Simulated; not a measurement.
**C8H6BF3Se (SMILES FB(F)c1ccc(F)c2c1[Se]CC2): density, localisation and related maps**

The calculation's input:

```
crystal:
  periodic: [false, false, false]
  atoms:
    - symbol: C
      position_ang: [-0.216502, -0.486358, -0.947512]
    - symbol: C
      position_ang: [0.439111, 0.673214, -1.405530]
    - symbol: C
      position_ang: [1.811467, 0.836175, -1.288371]
    - symbol: C
      position_ang: [2.550745, -0.180006, -0.685339]
    - symbol: C
      position_ang: [1.963341, -1.347601, -0.218930]
    - symbol: C
      position_ang: [0.575472, -1.493309, -0.365390]
    - symbol: C
      position_ang: [1.853376, -3.719058, 0.371886]
    - symbol: C
      position_ang: [2.679953, -2.446629, 0.510408]
    - symbol: B
      position_ang: [-1.746930, -0.592832, -1.096863]
    - symbol: F
      position_ang: [-2.427055, -1.629476, -0.632221]
    - symbol: F
      position_ang: [-2.448217, 0.359909, -1.689714]
    - symbol: F
      position_ang: [3.865672, -0.026452, -0.544090]
    - symbol: Se
      position_ang: [-0.029107, -3.162678, 0.312614]
    - symbol: H
      position_ang: [-0.156157, 1.463430, -1.869193]
    - symbol: H
      position_ang: [2.324089, 1.730420, -1.645438]
    - symbol: H
      position_ang: [1.994492, -4.415222, 1.208892]
    - symbol: H
      position_ang: [2.073154, -4.245257, -0.568565]
    - symbol: H
      position_ang: [2.766396, -2.162975, 1.575092]
    - symbol: H
      position_ang: [3.704316, -2.588342, 0.133858]
basis:
  gaussian:
    orbitals: def2-SVPD
hamiltonian:
  xc: pbe0
output: {forces: true, orbitals: {seedname: orbitals}}
```

Command:

```sh
dft run input.yaml --threads 8 --pin off --max-ram 13920MiB --events-out events.jsonl --progress --plain --runs-dir runs
```

Geometry: PBE0-D3(BJ)/def2-SVP.

All numbers below come from isolated molecule in a Gaussian basis; Kohn-Sham density functional theory, functional PBE0.

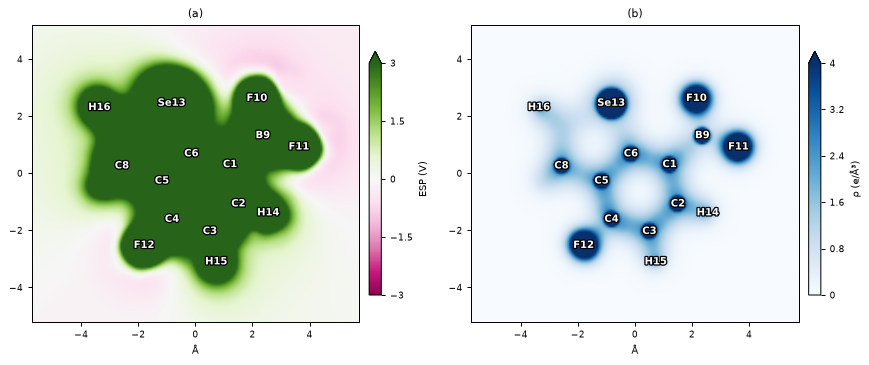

Figure 1. (a) molecular electrostatic potential; (b) total electron density on the plane of atoms C5, C4 and F12.

Read the bonding off the picture.

Atoms in the plane: C, B, F, Se and H.
B–F (1.32 Å): ρ is about 2.2 e/Å³ halfway.
C–F (1.33 Å): the density is about 2.4 e/Å³ at the midpoint.
C–C (1.39 Å): the density is about 2.1 e/Å³ at the midpoint.
C–B (1.54 Å): ρ at the midpoint is about 1.5 e/Å³.
C–Se (1.90 Å): the density is about 1.1 e/Å³ at the midpoint.
In this plane, outside the dense part of the molecule, the potential is most negative (−0.9 V) near F10.

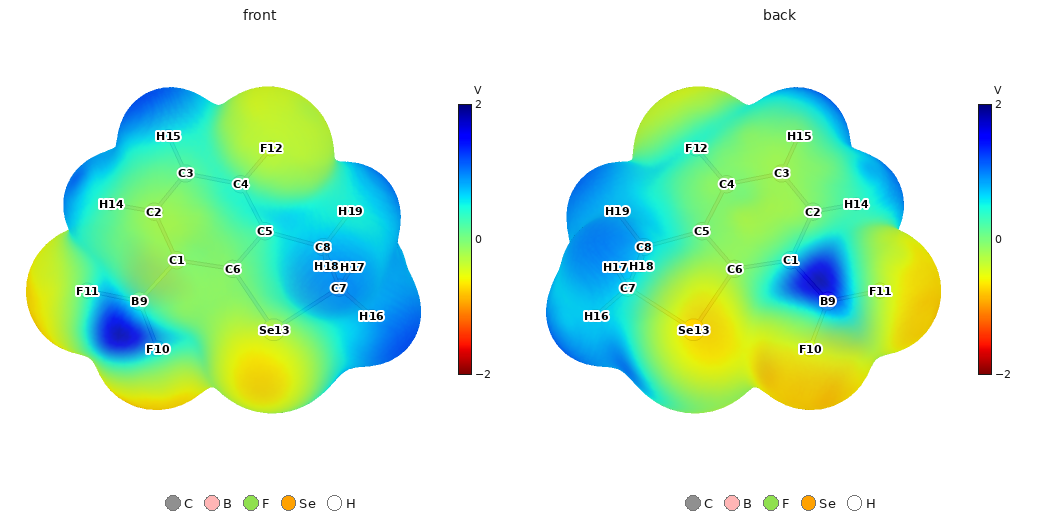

Figure 2. The molecular electrostatic potential painted on the density surface at 0.002 e/bohr³, seen from the front and from behind; the colour scale runs from red (negative) to blue (positive).

Describe the electrostatic potential map.

The most negative region (about −0.8 V) lies over F10 and F11, the most positive (about +1.6 V) over B9.

What dipole moment does the calculation give?

Its dipole moment is 2.56 D.

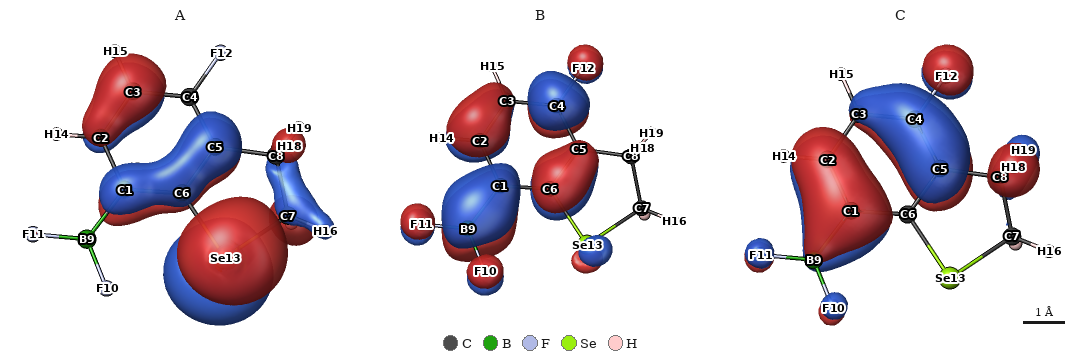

Figure 3. Three frontier orbitals at ±0.08 Å⁻³ᐟ² (red and blue are the two phases), in no order.

Order the three orbitals by energy and name them.

C is the HOMO−1 (−7.65 eV). By Hirshfeld shares it lies mainly on C1 (about 20 %), C4 (about 20 %), C5 (about 15 %), C2 (about 15 %) and F12 (about 10 %). A is the HOMO (−6.27 eV). It lies mainly on Se13 (about 60 %), C3 (about 10 %), C5 (about 5 %) and C6 (about 5 %). B is the LUMO (−1.55 eV). By Hirshfeld shares it lies mainly on B9 (about 20 %), C4 (about 15 %), C1 (about 15 %), C6 (about 10 %) and C2 (about 10 %).

What is the HOMO–LUMO gap?

4.72 eV between the orbital energies.

Time and hardware: the run behind this (19 atoms in its input) took 16 s on 8 threads of Intel Xeon Platinum 8259CL (Skylake/Cascade Lake). The host was shared, so the time is rough. The program was a development build.
